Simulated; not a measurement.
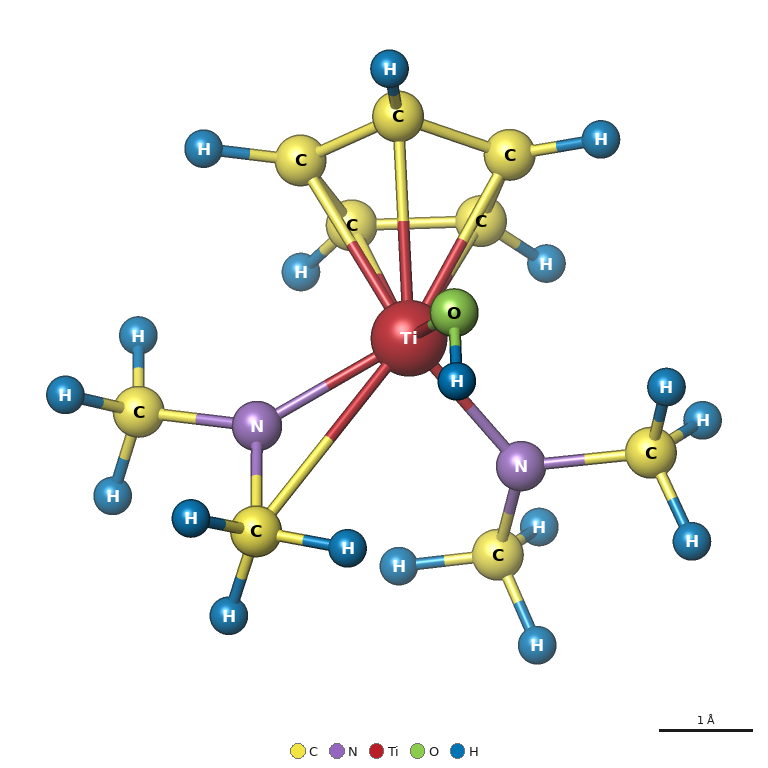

Atoms fade into the background with distance from the viewer. Charge 0, singlet. The computed structure is the end point of a PBE0-D4/def2-TZVP optimisation. No frequency run is at hand to confirm it as a minimum. Masses are those of the most abundant isotopes; constants are for the rigid equilibrium geometry.

> Classify the rotor and give the rotational constants (GHz).

An asymmetric top (C1): A = 0.803, B = 0.760, C = 0.574 GHz. Ray's parameter κ is 0.62, nearer the oblate limit.

Timing: the PBE0-D4/def2-TZVP relaxation behind this (31 atoms in its input) took 58 s on one NVIDIA H100 GPU, with 10 threads of AMD EPYC 7R13. The host was shared with other jobs. The program was a development build.
